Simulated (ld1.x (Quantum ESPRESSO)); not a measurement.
# Se: generating and testing an RRKJ potential

Task: generate the file, and judge it by its errors in other configurations, its logarithmic derivatives, its ghosts and its cutoff.

Method: ld1.x (Quantum ESPRESSO) 7.5, PBE, scalar-relativistic.

## Step 1: The design

The settings as typed:

```json
{"element": "selenium (Se, Z = 34)", "type": "norm-conserving RRKJ (Kleinman–Bylander form)", "frozen core": "[Ar] 3d10", "valence charge": "6", "reference configuration": "4s2 4p4", "partial waves": "4p (bound): rc 1.55 bohr; 4d channel at -0.05 Ry: rc 1.65 bohr; 4s (bound): rc 1.20 bohr", "local potential": "the s channel", "core correction": "a·sin(br)/r model core, default radius (core density twice the valence density)"}
```

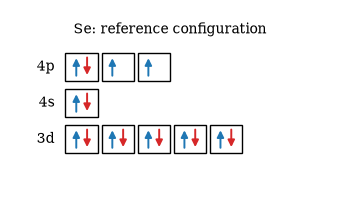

The outer shells as boxes. The arrows follow Hund's rule for the drawing; the calculation itself is spin-unpolarised.

The nodes and maxima of the atom's own shells, from an earlier all-electron run, set the scale for the radii.

All-electron outer shells of the reference configuration (PBE, scalar-relativistic, ld1.x):

```
shell  level (eV)  outermost node (bohr)  outermost maximum (bohr)
   3p     -152.98                   0.21                      0.50
   3d      -53.12                      –                      0.45
   4s      -17.29                   0.70                      1.51
   4p       -6.51                   0.74                      1.82
```

## Step 2: Generation

Input file Se.in:

```
 &input
   title='Se', zed=34., rel=1, dft='PBE', iswitch=3,
   config='[Ar] 3d10 4s2 4p4 4d-2',
   nld=3, rlderiv=1.80, eminld=-3.0, emaxld=5.0, deld=0.02
 /
 &inputp
   pseudotype=2, tm=.false., rho0=0.02, lloc=0,
   nlcc=.true.,
   file_pseudopw='Se.UPF', file_wfcaegen='ae.wfc', file_wfcncgen='nc.wfc', file_beta='beta', file_chi='chi'
 /
3
4P  2  1   4.00   0.00  1.55  1.55  0.0
4D  3  2  -2.00  -0.05  1.65  1.65  0.0
4S  1  0   2.00   0.00  1.20  1.20  0.0
 &test
   configts(1)='4s2 4p4'
 /
```

Started as:

```sh
$ ld1.x < Se.in > Se.out
```

What the program wrote to Se.out (without the banner and most projector matrices):

```text
     Program LD1 v.7.5
     --------------------------- All-electron run ----------------------------

     Se
     scalar relativistic calculation

     atomic number is 34.00
     dft =PBE   lsd =0 sic =0 latt =0  beta=0.20 tr2=1.0E-14
     Exchange-correlation= PBE
                           (   1   4   3   4   0   0   0)
     mesh =1211 r(mesh) =  99.34906 a.u. xmin = -7.00 dx = 0.01250
     1 Ry =  13.60569312 eV, c = 137.03599908

     n l     nl                  e(Ry)          e(Ha)          e(eV)
     1 0     1S 1( 2.00)      -919.1109      -459.5554    -12505.1404
     2 0     2S 1( 2.00)      -118.1270       -59.0635     -1607.1992
     2 1     2P 1( 6.00)      -103.8987       -51.9494     -1413.6139
     3 0     3S 1( 2.00)       -15.6929        -7.8465      -213.5132
     3 1     3P 1( 6.00)       -11.2438        -5.6219      -152.9802
     3 2     3D 1(10.00)        -3.9046        -1.9523       -53.1252
     4 0     4S 1( 2.00)        -1.2706        -0.6353       -17.2871
     4 1     4P 1( 4.00)        -0.4786        -0.2393        -6.5114

     final scf error:  7.2E-15 reached in  37 iterations

     Etot =   -4859.930912 Ry,   -2429.965456 Ha,  -66122.728588 eV

     Ekin =    4959.210068 Ry,    2479.605034 Ha,   67473.490323 eV
     Encl =  -11716.142983 Ry,   -5858.071491 Ha, -159406.246009 eV
     Eh   =    2072.608841 Ry,    1036.304420 Ha,   28199.279851 eV
     Exc  =    -175.606838 Ry,     -87.803419 Ha,   -2389.252753 eV

     normalization and overlap integrals

     s(1S/1S) =  1.000000  <r> =   0.0441  <r2> =    0.0026  r(max) =   0.0287
     s(2S/2S) =  1.000000  <r> =   0.1959  <r2> =    0.0453  r(max) =   0.1651
     s(2P/2P) =  1.000000  <r> =   0.1711  <r2> =    0.0359  r(max) =   0.1318
     s(3S/3S) =  1.000000  <r> =   0.5740  <r2> =    0.3794  r(max) =   0.5021
     s(3P/3P) =  1.000000  <r> =   0.5896  <r2> =    0.4078  r(max) =   0.5021
     s(3D/3D) =  1.000000  <r> =   0.6306  <r2> =    0.4978  r(max) =   0.4544
     s(4S/4S) =  1.000000  <r> =   1.7954  <r2> =    3.7077  r(max) =   1.5085
     s(4P/4P) =  1.000000  <r> =   2.3024  <r2> =    6.2781  r(max) =   1.8196

     ------------------------ End of All-electron run ------------------------

     --------------------- Generating NC pseudopotential ---------------------

      Generating local pot.: lloc=0, matching radius rcloc =   1.2000

      Computing core charge for nlcc:

       r > 1.15 : true rho core
       r < 1.15 : rho core = a sin(br)/r    a=   7.43  b=   2.35

      Integrated core pseudo-charge :   4.72

      Wfc   4P  rcut= 1.566  Estimated cut-off energy=       69.94 Ry
      This function has    0 nodes for 0 < r <    1.566

      Wfc   4D  rcut= 1.646  Estimated cut-off energy=       81.63 Ry
      This function has    0 nodes for 0 < r <    1.646

     ------------------- End of pseudopotential generation -------------------

     [... the all-electron block is printed once more ...]


     Computing logarithmic derivative in   1.80834
     Computing logarithmic derivative in   1.80834
     Computing the partial wave expansion
       no projector for channel:   0
     R is outside the sphere for l=    1 j= 0.00
     R is outside the sphere for l=    2 j= 0.00

     ---------------------- Testing the pseudopotential ----------------------

     Se
     scalar relativistic calculation

     atomic number is 34.00   valence charge is  6.00
     dft =PBE   lsd =0 sic =0 latt =0  beta=0.20 tr2=1.0E-14
     mesh =1211 r(mesh) =  99.34906 xmin = -7.00 dx = 0.01250

     n l     nl             e AE (Ry)        e PS (Ry)    De AE-PS (Ry)
     1 0     4S   1( 2.00)       -1.27058       -1.27057       -0.00001
     2 1     4P   1( 4.00)       -0.47858       -0.47858        0.00000

     eps = 9.4E-15  iter = 18

     Etot =   -4859.930912 Ry,   -2429.965456 Ha,  -66122.728588 eV
     Etotps =   -25.277290 Ry,     -12.638645 Ha,    -343.915057 eV

     Ekin =       6.146662 Ry,       3.073331 Ha,      83.629600 eV
     Encl =     -35.612206 Ry,     -17.806103 Ha,    -484.528745 eV
     Ehrt =      15.300002 Ry,       7.650001 Ha,     208.167130 eV
     Ecxc =     -11.048489 Ry,      -5.524244 Ha,    -150.322347 eV
     (Ecc =      -6.436780 Ry,      -3.218390 Ha,     -87.576847 eV)
     Epseu=      -0.063260 Ry,      -0.031630 Ha,      -0.860694 eV

     ---------------------- End of pseudopotential test ----------------------
```

Run time: 1.5 s. Hardware: 1 thread of Neoverse-V1, shared host. This counts the later configuration tests of the new file too.

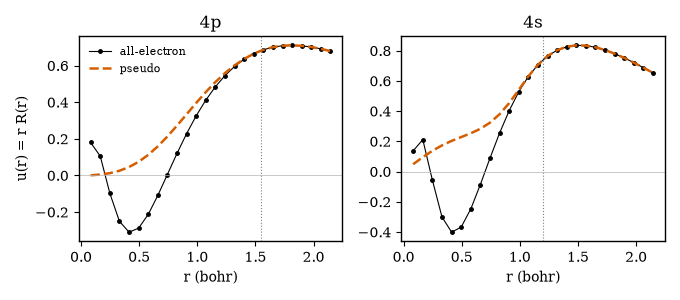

Bound waves of the atom and their pseudo partners (4p, 4s), with the matching radii dotted. The curves join 26 sampled radii, too few to resolve the innermost nodes.

## Step 3: Testing the new file in other configurations

Input file Se.test.in:

```
 &input
   title='Se', zed=34., rel=1, dft='PBE', iswitch=2,
   config='[Ar] 3d10 4s2 4p4 4d-2'
 /
 &test
   file_pseudo='Se.UPF', nconf=8,
   configts(1)='4s2 4p4',
   configts(2)='4s2 4p3',
   configts(3)='4s2 4p2',
   configts(4)='4s2 4p1',
   configts(5)='4s0 4p6',
   configts(6)='4s2 4p4.3',
   configts(7)='4s1 4p5',
   configts(8)='4s1 4p4'
 /
```

Started as:

```sh
$ ld1.x < Se.test.in > Se.test.out
```

Se.test.out, the pseudopotential blocks:

```text
     ---------------------- Testing the pseudopotential ----------------------

     Se
     scalar relativistic calculation

     atomic number is 34.00   valence charge is  6.00
     dft =PBE   lsd =0 sic =0 latt =0  beta=0.20 tr2=1.0E-14
     mesh =1211 r(mesh) =  99.34906 xmin = -7.00 dx = 0.01250

     n l     nl             e AE (Ry)        e PS (Ry)    De AE-PS (Ry)
     1 0     4S   1( 2.00)       -1.27058       -1.27057       -0.00001
     2 1     4P   1( 4.00)       -0.47858       -0.47858        0.00000

     eps = 7.4E-15  iter = 10

     Etot =   -4859.930912 Ry,   -2429.965456 Ha,  -66122.728588 eV
     Etotps =   -25.277290 Ry,     -12.638645 Ha,    -343.915047 eV

     Ekin =       6.146663 Ry,       3.073331 Ha,      83.629605 eV
     Encl =     -35.612205 Ry,     -17.806103 Ha,    -484.528735 eV
     Ehrt =      15.300001 Ry,       7.650001 Ha,     208.167123 eV
     Ecxc =     -11.048489 Ry,      -5.524244 Ha,    -150.322345 eV
     (Ecc =      -6.436780 Ry,      -3.218390 Ha,     -87.576847 eV)
     Epseu=      -0.063260 Ry,      -0.031630 Ha,      -0.860695 eV

     ---------------------- End of pseudopotential test ----------------------

     ---------------------- Testing the pseudopotential ----------------------

     Se
     scalar relativistic calculation

     atomic number is 34.00   valence charge is  6.00
     dft =PBE   lsd =0 sic =0 latt =0  beta=0.20 tr2=1.0E-14
     mesh =1211 r(mesh) =  99.34906 xmin = -7.00 dx = 0.01250

     n l     nl             e AE (Ry)        e PS (Ry)    De AE-PS (Ry)
     1 0     4S   1( 2.00)       -1.97407       -1.97545        0.00138
     2 1     4P   1( 3.00)       -1.13236       -1.13315        0.00079

     eps = 1.9E-15  iter =  9

     Etot =   -4859.133820 Ry,   -2429.566910 Ha,  -66111.883602 eV
     Etotps =   -24.479719 Ry,     -12.239860 Ha,    -333.063547 eV
     dEtot_ae =       0.797092 Ry
     dEtot_ps =       0.797571 Ry,   Delta E=      -0.000479 Ry

     Ekin =       5.631478 Ry,       2.815739 Ha,      76.620155 eV
     Encl =     -31.034963 Ry,     -15.517482 Ha,    -422.252188 eV
     Ehrt =      11.434793 Ry,       5.717396 Ha,     155.578278 eV
     Ecxc =     -10.463262 Ry,      -5.231631 Ha,    -142.359928 eV
     (Ecc =      -6.436780 Ry,      -3.218390 Ha,     -87.576847 eV)
     Epseu=      -0.047764 Ry,      -0.023882 Ha,      -0.649864 eV

     ---------------------- End of pseudopotential test ----------------------

     ---------------------- Testing the pseudopotential ----------------------

     Se
     scalar relativistic calculation

     atomic number is 34.00   valence charge is  6.00
     dft =PBE   lsd =0 sic =0 latt =0  beta=0.20 tr2=1.0E-14
     mesh =1211 r(mesh) =  99.34906 xmin = -7.00 dx = 0.01250

     n l     nl             e AE (Ry)        e PS (Ry)    De AE-PS (Ry)
     1 0     4S   1( 2.00)       -2.76610       -2.76988        0.00379
     2 1     4P   1( 2.00)       -1.87154       -1.87345        0.00190

     eps = 8.0E-16  iter =  9

     Etot =   -4857.638255 Ry,   -2428.819128 Ha,  -66091.535400 eV
     Etotps =   -22.982561 Ry,     -11.491281 Ha,    -312.693677 eV
     dEtot_ae =       2.292657 Ry
     dEtot_ps =       2.294728 Ry,   Delta E=      -0.002071 Ry

     Ekin =       4.793647 Ry,       2.396824 Ha,      65.220892 eV
     Encl =     -25.771666 Ry,     -12.885833 Ha,    -350.641379 eV
     Ehrt =       7.810227 Ry,       3.905114 Ha,     106.263555 eV
     Ecxc =      -9.785438 Ry,      -4.892719 Ha,    -133.137670 eV
     (Ecc =      -6.436780 Ry,      -3.218390 Ha,     -87.576847 eV)
     Epseu=      -0.029331 Ry,      -0.014666 Ha,      -0.399075 eV

     ---------------------- End of pseudopotential test ----------------------

     ---------------------- Testing the pseudopotential ----------------------

     Se
     scalar relativistic calculation

     atomic number is 34.00   valence charge is  6.00
     dft =PBE   lsd =0 sic =0 latt =0  beta=0.20 tr2=1.0E-14
     mesh =1211 r(mesh) =  99.34906 xmin = -7.00 dx = 0.01250

     n l     nl             e AE (Ry)        e PS (Ry)    De AE-PS (Ry)
     1 0     4S   1( 2.00)       -3.62504       -3.63166        0.00662  !
     2 1     4P   1( 1.00)       -2.67637       -2.67863        0.00226

     eps = 4.9E-16  iter =  9

     Etot =   -4855.369484 Ry,   -2427.684742 Ha,  -66060.667194 eV
     Etotps =   -20.711218 Ry,     -10.355609 Ha,    -281.790480 eV
     dEtot_ae =       4.561428 Ry
     dEtot_ps =       4.566071 Ry,   Delta E=      -0.004643 Ry

     Ekin =       3.638064 Ry,       1.819032 Ha,      49.498382 eV
     Encl =     -19.973942 Ry,      -9.986971 Ha,    -271.759325 eV
     Ehrt =       4.689657 Ry,       2.344828 Ha,      63.806034 eV
     Ecxc =      -9.052817 Ry,      -4.526409 Ha,    -123.169854 eV
     (Ecc =      -6.436780 Ry,      -3.218390 Ha,     -87.576847 eV)
     Epseu=      -0.012180 Ry,      -0.006090 Ha,      -0.165717 eV

     ---------------------- End of pseudopotential test ----------------------

     ---------------------- Testing the pseudopotential ----------------------

     Se
     scalar relativistic calculation

     atomic number is 34.00   valence charge is  6.00
     dft =PBE   lsd =0 sic =0 latt =0  beta=0.20 tr2=1.0E-14
     mesh =1211 r(mesh) =  99.34906 xmin = -7.00 dx = 0.01250

     n l     nl             e AE (Ry)        e PS (Ry)    De AE-PS (Ry)
     1 0     4S   1( 0.00)       -1.38798       -1.39455        0.00657  !
     2 1     4P   1( 6.00)       -0.56637       -0.56787        0.00149

     eps = 6.2E-16  iter = 14

     Etot =   -4858.316587 Ry,   -2429.158293 Ha,  -66100.764575 eV
     Etotps =   -23.658237 Ry,     -11.829119 Ha,    -321.886715 eV
     dEtot_ae =       1.614325 Ry
     dEtot_ps =       1.619053 Ry,   Delta E=      -0.004727 Ry

     Ekin =       7.257729 Ry,       3.628865 Ha,      98.746437 eV
     Encl =     -34.766776 Ry,     -17.383388 Ha,    -473.026087 eV
     Ehrt =      14.728064 Ry,       7.364032 Ha,     200.385523 eV
     Ecxc =     -10.792890 Ry,      -5.396445 Ha,    -146.844756 eV
     (Ecc =      -6.436780 Ry,      -3.218390 Ha,     -87.576847 eV)
     Epseu=      -0.084364 Ry,      -0.042182 Ha,      -1.147833 eV

     ---------------------- End of pseudopotential test ----------------------

     ---------------------- Testing the pseudopotential ----------------------

     Se
     scalar relativistic calculation

     atomic number is 34.00   valence charge is  6.00
     dft =PBE   lsd =0 sic =0 latt =0  beta=0.20 tr2=1.0E-14
     mesh =1211 r(mesh) =  99.34906 xmin = -7.00 dx = 0.01250

     n l     nl             e AE (Ry)        e PS (Ry)    De AE-PS (Ry)
     1 0     4S   1( 2.00)       -1.08231       -1.08211       -0.00020
     2 1     4P   1( 4.30)       -0.30396       -0.30385       -0.00011

     eps = 2.6E-15  iter =  9

     Etot =   -4860.047981 Ry,   -2430.023990 Ha,  -66124.321392 eV
     Etotps =   -25.394362 Ry,     -12.697181 Ha,    -345.507891 eV
     dEtot_ae =      -0.117069 Ry
     dEtot_ps =      -0.117072 Ry,   Delta E=       0.000003 Ry

     Ekin =       6.237396 Ry,       3.118698 Ha,      84.864092 eV
     Encl =     -36.813951 Ry,     -18.406975 Ha,    -500.879314 eV
     Ehrt =      16.447189 Ry,       8.223594 Ha,     223.775405 eV
     Ecxc =     -11.198270 Ry,      -5.599135 Ha,    -152.360225 eV
     (Ecc =      -6.436780 Ry,      -3.218390 Ha,     -87.576847 eV)
     Epseu=      -0.066726 Ry,      -0.033363 Ha,      -0.907849 eV

     ---------------------- End of pseudopotential test ----------------------

     ---------------------- Testing the pseudopotential ----------------------

     Se
     scalar relativistic calculation

     atomic number is 34.00   valence charge is  6.00
     dft =PBE   lsd =0 sic =0 latt =0  beta=0.20 tr2=1.0E-14
     mesh =1211 r(mesh) =  99.34906 xmin = -7.00 dx = 0.01250

     n l     nl             e AE (Ry)        e PS (Ry)    De AE-PS (Ry)
     1 0     4S   1( 1.00)       -1.33128       -1.33400        0.00272
     2 1     4P   1( 5.00)       -0.52385       -0.52439        0.00054

     eps = 6.4E-15  iter = 11

     Etot =   -4859.131139 Ry,   -2429.565570 Ha,  -66111.847122 eV
     Etotps =   -24.476422 Ry,     -12.238211 Ha,    -333.018686 eV
     dEtot_ae =       0.799773 Ry
     dEtot_ps =       0.800868 Ry,   Delta E=      -0.001095 Ry

     Ekin =       6.683497 Ry,       3.341748 Ha,      90.933603 eV
     Encl =     -35.162712 Ry,     -17.581356 Ha,    -478.413073 eV
     Ehrt =      14.995418 Ry,       7.497709 Ha,     204.023060 eV
     Ecxc =     -10.917723 Ry,      -5.458861 Ha,    -148.543187 eV
     (Ecc =      -6.436780 Ry,      -3.218390 Ha,     -87.576847 eV)
     Epseu=      -0.074902 Ry,      -0.037451 Ha,      -1.019090 eV

     ---------------------- End of pseudopotential test ----------------------

     ---------------------- Testing the pseudopotential ----------------------

     Se
     scalar relativistic calculation

     atomic number is 34.00   valence charge is  6.00
     dft =PBE   lsd =0 sic =0 latt =0  beta=0.20 tr2=1.0E-14
     mesh =1211 r(mesh) =  99.34906 xmin = -7.00 dx = 0.01250

     n l     nl             e AE (Ry)        e PS (Ry)    De AE-PS (Ry)
     1 0     4S   1( 1.00)       -2.03685       -2.04214        0.00529  !
     2 1     4P   1( 4.00)       -1.18268       -1.18467        0.00199

     eps = 1.8E-16  iter = 11

     Etot =   -4858.285861 Ry,   -2429.142930 Ha,  -66100.346523 eV
     Etotps =   -23.629819 Ry,     -11.814910 Ha,    -321.500071 eV
     dEtot_ae =       1.645051 Ry
     dEtot_ps =       1.647470 Ry,   Delta E=      -0.002419 Ry

     Ekin =       6.196835 Ry,       3.098418 Ha,      84.312238 eV
     Encl =     -30.595833 Ry,     -15.297917 Ha,    -416.277515 eV
     Ehrt =      11.151002 Ry,       5.575501 Ha,     151.717115 eV
     Ecxc =     -10.322572 Ry,      -5.161286 Ha,    -140.445743 eV
     (Ecc =      -6.436780 Ry,      -3.218390 Ha,     -87.576847 eV)
     Epseu=      -0.059252 Ry,      -0.029626 Ha,      -0.806166 eV

     ---------------------- End of pseudopotential test ----------------------
```

Energies count from the reference configuration 4s2 4p4; the error is all-electron less pseudo.

```csv
valence configuration,charge,ΔE all-electron (eV),error AE − PS (meV)
4s2 4p3,+1,10.845,-6.5
4s2 4p2,+2,31.193,-28
4s2 4p1,+3,62.061,-63
4s0 4p6,0,21.964,-64
4s2 4p4.3,-0.3,-1.593,0.0
4s1 4p5,0,10.881,-15
4s1 4p4,+1,22.382,-33
```

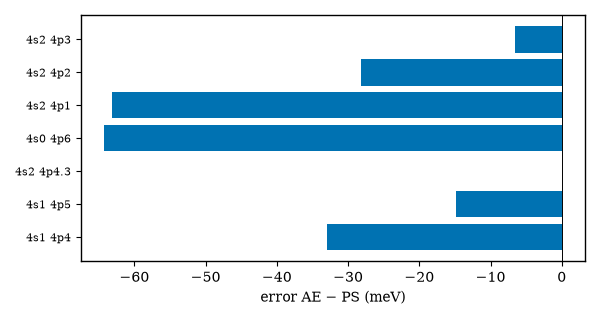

Error of the potential in each test configuration.

## Step 4: Logarithmic derivatives

Taken from the files of the generation run. The phase is arctan(r·u′/u) with u = r·R, unwrapped, with energies in Ry. A pole is an energy at which the radial function vanishes at the test radius. The pseudo phase is shifted by a multiple of π to meet the all-electron one at the reference energy. Levels narrower than the energy grid can be missing from the poles. The last column is the largest difference on the grid between −1 and +1 Ry.

| channel | radius (bohr) | reference (Ry) | poles AE | poles PS | window around the reference with phases within 0.05 rad (Ry) | largest difference near zero (rad) |
| --- | --- | --- | --- | --- | --- | --- |
| s | 1.81 | -1.27 | 2.15 | 1.86 | below 3.3 | 0.011 |
| p | 1.81 | -0.48 | 3.96 | 4.77 | the whole range | 0.015 |
| d | 1.81 | -0.05 | none | none | the whole range | 0.004 |

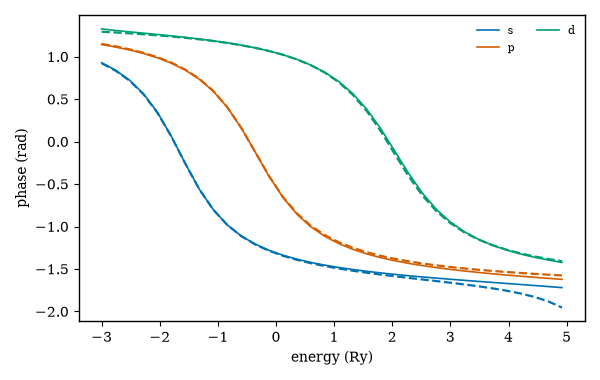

All-electron (solid) and pseudo (dashed) phases against energy.

## Step 5: Cutoff and ghost test in a Bessel basis

A separate test, outside the generator: the pseudo-atom's Hamiltonian at the reference potential is diagonalised in spherical Bessel functions j_l(qr) that vanish at 20 bohr, with q² up to the cutoff.

All-electron valence levels (Ry): 4p -0.4786, 4s -1.2706. The lowest levels of each channel (Ry) by cutoff; the last column sums, over occupied levels, occupation times the distance from the level at 400 Ry. A positive value at high cutoff is not a bound level.

```
cutoff (Ry)      p #1     p #2      d #1     s #1    f #1  Σ f·Δε (mRy)
          8   -0.4555   0.0289    0.0658  -1.1230  0.1158         387.7
         15   -0.4598   0.0288    0.0658  -1.1965  0.1158         223.1
         30   -0.4849   0.0284   -0.7984  -1.2165  0.1158         133.3
         45   -5.0719  -0.4780  -12.5110  -1.2570  0.1158          29.6
         60  -20.5956  -0.4786  -14.0619  -1.2648  0.1158          11.6
         80  -30.2279  -0.4786  -14.3084  -1.2660  0.1158           9.2
         90  -30.2883  -0.4786  -14.5252  -1.2679  0.1158           5.3
        140  -34.8679  -0.4786  -14.6288  -1.2698  0.1158           1.5
        160  -35.0257  -0.4786  -14.6441  -1.2701  0.1158           0.9
        200  -35.4464  -0.4786  -14.6491  -1.2704  0.1158           0.4
        400  -35.8720  -0.4786  -14.6559  -1.2706  0.1158           0.0
```

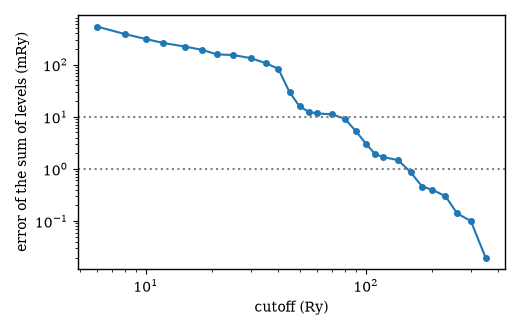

Occupation-weighted error of the valence levels against the cutoff; the dotted lines mark 10 and 1 mRy.

The sum stays within 10 mRy from 80 Ry and within 1 mRy from 160 Ry. The sum leaves out empty levels, which can need more. Ghost test: ghost states, bound below the all-electron valence or empty levels of the same l: p at -488.1 eV, d at -199.4 eV.

## Step 6: Outcome

```
                                                quantity                             value
               cutoffs for 10 and 1 mRy, occupied levels                  80 Ry and 160 Ry
                                            bound ghosts  p at -488.06 eV, d at -199.40 eV
                            largest test error (AE − PS)              -64 meV, for 4s0 4p6
largest phase difference near zero energy, channels read                         0.015 rad
```

What this shows: A bound ghost (p, d) makes it unfit for use: electrons can fall into a state that the atom doesn't have. By total energies transferability is fair: the largest error is 64 meV on 22.0 eV, for 4s0 4p6. By its cutoff, 80 Ry for the looser tolerance, it is hard. The slowest occupied level is 4s: taken alone it needs 110 Ry to come within 1 mRy, against 45 Ry for 4p. Near zero energy the phases of the channels with partial waves agree within 0.015 rad. These are tests on the free atom; a crystal test is still owed.
